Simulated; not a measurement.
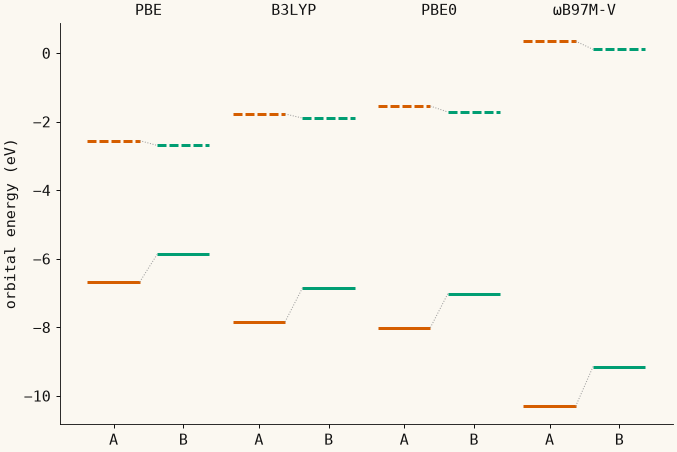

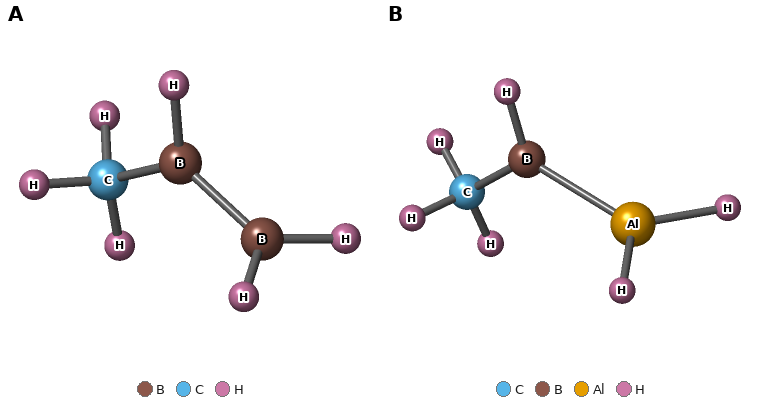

One change: A, CH₆B₂ (SMILES BBC), becomes B, CH₆AlB (SMILES C[BH][AlH2]). BH₂ on B is replaced by AlH₂. HOMO (solid) and LUMO (dashed) computed in def2-TZVPP at PBE0-D4/def2-TZVP geometries, both minima by their frequencies, gas phase. Empty levels above zero depend strongly on the basis.

What does the change do to HOMO and LUMO?

Answer. PBE: the HOMO rises by 0.81 eV, the LUMO falls by 0.14 eV, and the separation goes from 4.12 to 3.18 eV. B3LYP: the HOMO rises by 0.99 eV, the LUMO falls by 0.12 eV, and the separation goes from 6.07 to 4.95 eV. PBE0: the HOMO rises by 0.99 eV, the LUMO falls by 0.17 eV, and the separation goes from 6.47 to 5.30 eV. ωB97M-V: the HOMO rises by 1.16 eV, the LUMO falls by 0.24 eV, and the separation goes from 10.65 to 9.25 eV.

Do the functionals agree on the effect?

Answer. They agree on the direction for both levels; the HOMO shift lies between 0.81 and 1.16 eV and the LUMO shift between −0.24 and −0.12 eV, while the separations themselves differ by up to 6.5 eV between functionals.
